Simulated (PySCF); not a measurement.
**What a change does: NMR shielding calculation on C₃H₁₁OPSi**

System: C₃H₁₁OPSi, SMILES COCCP[SiH3].
Method of run 1: GIAO PBE0/pcSseg-1 NMR shielding, non-relativistic, IEF-PCM tetrahydrofuran (PySCF 2.14.0).

The geometry comes from this level: PBE0-D3(BJ)/def2-SVP. Text and figures count atoms from 1; the logs count them from 0 in places.

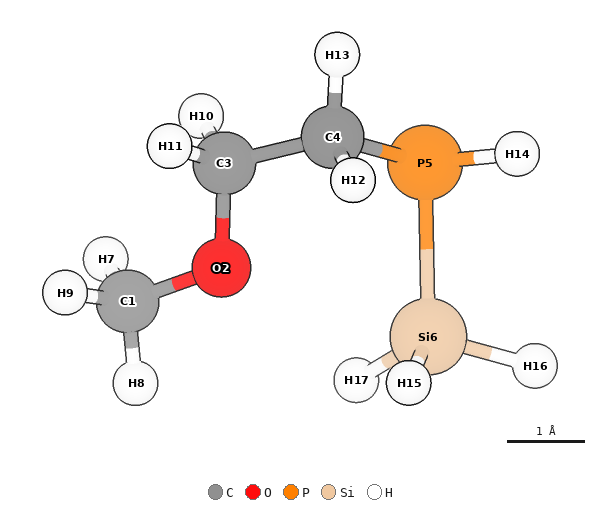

Fig. 1: The structure (ball-and-stick view, seen at a tilt; atoms are numbered from 1 in the order of the input).

**Input file, run 1**
```
{"job": {"kind": "nmr", "xc": "PBE0", "basis": "pcSseg-1", "solvent": "tetrahydrofuran", "pop": false}, "charge": 0, "multiplicity": 1}
C     -1.440979     1.535636     0.947086
O     -0.731858     0.622835     0.167166
C     -1.150756    -0.705444     0.302851
C     -0.218347    -1.576658    -0.507308
P      1.544021    -1.416555     0.119738
Si     2.074200     0.657924    -0.622541
H     -1.373593     1.293843     2.025357
H     -1.003554     2.529800     0.782095
H     -2.511817     1.568630     0.667188
H     -1.132519    -1.009322     1.370613
H     -2.195552    -0.822779    -0.051555
H     -0.296722    -1.316456    -1.574079
H     -0.513414    -2.631727    -0.392631
H      2.183453    -2.071502    -0.976411
H      1.353725     1.052343    -1.871553
H      3.542626     0.617535    -0.927382
H      1.871915     1.687260     0.437335
```

The first line tells a small driver script what to run in PySCF; the rest is the geometry in Å.

Launched with:
```bash
OMP_NUM_THREADS=1 python <driver script> task.json out
```

Hardware: 1 CPU thread, shared host.

**Output (run 1)**
```
coarse grid: 14416 points
cycle   1  E = -826.3665968180  dE =  3.093e-01  |g| = 5.011e-01  |ddm| = 3.470e+00
cycle   2  E = -826.3213188291  dE =  4.528e-02  |g| = 7.117e-01  |ddm| = 1.008e+00
cycle   3  E = -826.4143063309  dE = -9.299e-02  |g| = 5.936e-02  |ddm| = 6.409e-01
cycle   4  E = -826.4148330503  dE = -5.267e-04  |g| = 2.218e-02  |ddm| = 5.152e-02
cycle   5  E = -826.4149447810  dE = -1.117e-04  |g| = 6.161e-03  |ddm| = 2.263e-02
cycle   6  E = -826.4149538812  dE = -9.100e-06  |g| = 1.508e-03  |ddm| = 6.336e-03
final grid: 127776 points
cycle   7  E = -826.4612443598  dE = -2.348e-05  |g| = 1.085e-02  |ddm| = 2.625e-02
cycle   8  E = -826.4612250630  dE =  1.930e-05  |g| = 1.490e-02  |ddm| = 1.680e-02
cycle   9  E = -826.4612679688  dE = -4.291e-05  |g| = 1.106e-03  |ddm| = 9.786e-03
cycle  10  E = -826.4612682319  dE = -2.631e-07  |g| = 1.313e-04  |ddm| = 1.111e-03
cycle  11  E = -826.4612682349  dE = -2.944e-09  |g| = 7.300e-05  |ddm| = 2.014e-04
cycle  12  E = -826.4612682362  dE = -1.293e-09  |g| = 1.387e-05  |ddm| = 7.016e-05
cycle  13  E = -826.4612682362  dE = -4.093e-11  |g| = 2.647e-06  |ddm| = 1.338e-05
converged SCF energy = -826.4612682362

GIAO shielding tensors (ppm)
atom      isotropic    diamagn.    paramagn.     s11        s22        s33       span
  0 C      126.670     242.922    -116.252     94.153    101.922    183.936     89.783
  1 O      303.187     401.646     -98.459    278.472    295.754    335.334     56.862
  2 C      112.219     245.556    -133.337     83.060     98.099    155.497     72.437
  3 C      161.204     252.534     -91.330    149.028    162.746    171.839     22.811
  4 P      516.974     967.142    -450.167    444.857    477.709    628.357    183.500
  5 Si     417.048     879.195    -462.147    374.617    414.008    462.519     87.902
  6 H       28.204      28.773      -0.569     24.176     25.923     34.513     10.337
  7 H       27.556      29.098      -1.542     23.262     25.435     33.971     10.709
  8 H       28.018      27.942       0.076     23.966     25.260     34.829     10.863
  9 H       28.231      30.885      -2.654     24.250     27.614     32.830      8.580
 10 H       27.539      29.902      -2.363     23.181     26.682     32.754      9.573
 11 H       28.959      31.921      -2.962     24.285     27.588     35.003     10.718
 12 H       29.473      29.708      -0.235     23.881     27.408     37.130     13.249
 13 H       28.615      29.399      -0.784     23.490     26.018     36.337     12.847
 14 H       27.167      29.668      -2.501     24.150     25.606     31.746      7.596
 15 H       27.329      28.472      -1.143     23.618     24.942     33.427      9.810
 16 H       27.432      29.825      -2.393     23.901     26.625     31.769      7.867
```

For run 2 the input was changed thus:
```diff
-"solvent": "tetrahydrofuran"
-"pop": false
+"solvent": "cyclohexane"
+"pop": true
```

Predict how the results change.

The total energy of run 2 is 1.4 kcal/mol higher: the change of the electrostatic solvation energy at this fixed geometry, without cavity or dispersion terms. The HOMO goes from −6.94 to −6.88 eV. The dipole moment goes from 3.00 to 2.73 D. Of all shieldings, the largest change is that of P5, by −2.4 ppm. The number of SCF iterations is the same.

**Output (run 2)**
```
coarse grid: 14416 points
cycle   1  E = -826.3626984701  dE =  3.130e-01  |g| = 5.072e-01  |ddm| = 3.470e+00
cycle   2  E = -826.3122516702  dE =  5.045e-02  |g| = 7.332e-01  |ddm| = 1.056e+00
cycle   3  E = -826.4119408717  dE = -9.969e-02  |g| = 6.111e-02  |ddm| = 6.832e-01
cycle   4  E = -826.4125123645  dE = -5.715e-04  |g| = 2.243e-02  |ddm| = 5.569e-02
cycle   5  E = -826.4126261614  dE = -1.138e-04  |g| = 6.513e-03  |ddm| = 2.415e-02
cycle   6  E = -826.4126365213  dE = -1.036e-05  |g| = 1.628e-03  |ddm| = 7.282e-03
cycle   7  E = -826.4126371504  dE = -6.292e-07  |g| = 3.138e-04  |ddm| = 1.800e-03
final grid: 127776 points
cycle   8  E = -826.4589464321  dE = -2.522e-05  |g| = 1.022e-02  |ddm| = 2.525e-02
cycle   9  E = -826.4589301834  dE =  1.625e-05  |g| = 1.397e-02  |ddm| = 1.467e-02
cycle  10  E = -826.4589667566  dE = -3.657e-05  |g| = 1.157e-03  |ddm| = 8.858e-03
cycle  11  E = -826.4589670465  dE = -2.899e-07  |g| = 1.239e-04  |ddm| = 1.144e-03
cycle  12  E = -826.4589670495  dE = -3.084e-09  |g| = 6.076e-05  |ddm| = 2.102e-04
cycle  13  E = -826.4589670505  dE = -9.204e-10  |g| = 1.783e-05  |ddm| = 7.120e-05
converged SCF energy = -826.4589670505

GIAO shielding tensors (ppm)
atom      isotropic    diamagn.    paramagn.     s11        s22        s33       span
  0 C      126.520     242.802    -116.283     94.159    101.880    183.520     89.360
  1 O      301.899     401.481     -99.582    277.871    294.276    333.550     55.679
  2 C      112.155     245.529    -133.374     82.939     98.006    155.520     72.581
  3 C      161.293     252.434     -91.142    149.319    162.582    171.977     22.658
  4 P      514.587     966.894    -452.307    442.541    473.941    627.280    184.739
  5 Si     417.030     879.164    -462.134    374.870    414.052    462.166     87.296
  6 H       28.262      28.834      -0.572     24.238     25.999     34.550     10.312
  7 H       27.558      29.117      -1.559     23.268     25.459     33.947     10.679
  8 H       28.097      28.016       0.081     24.053     25.362     34.876     10.823
  9 H       28.272      30.921      -2.649     24.314     27.638     32.865      8.551
 10 H       27.618      29.986      -2.368     23.290     26.779     32.786      9.496
 11 H       28.976      31.942      -2.966     24.321     27.638     34.969     10.649
 12 H       29.616      29.816      -0.200     24.056     27.583     37.210     13.154
 13 H       28.725      29.425      -0.699     23.607     26.212     36.357     12.750
 14 H       27.138      29.608      -2.471     24.137     25.560     31.715      7.579
 15 H       27.295      28.408      -1.114     23.590     24.905     33.389      9.799
 16 H       27.419      29.781      -2.361     23.878     26.623     31.757      7.880
```

**The two runs side by side**

| quantity | run 1 | run 2 |
| --- | --- | --- |
| outcome | converged | converged |
| total energy (hartree) | −826.461268 | −826.458967 |
| HOMO (eV) | −6.94 | −6.88 |
| LUMO (eV) | 0.53 | 0.53 |
| dipole moment (D) | 3.00 | 2.73 |
| shielding of C1 (ppm) | 126.7 | 126.5 |
| shielding of O2 (ppm) | 303.2 | 301.9 |
| shielding of C4 (ppm) | 161.2 | 161.3 |
| shielding of P5 (ppm) | 517.0 | 514.6 |
| shielding of H9 (ppm) | 28.0 | 28.1 |
| shielding of H13 (ppm) | 29.5 | 29.6 |
| shielding of H14 (ppm) | 28.6 | 28.7 |
| SCF iterations | 13 | 13 |
| basis functions | 171 | 171 |
| wall time (shared host) | 21 s | 23 s |

Hardware used for the timed runs behind this: one thread of Arm Neoverse V1. The machines were shared with other jobs.
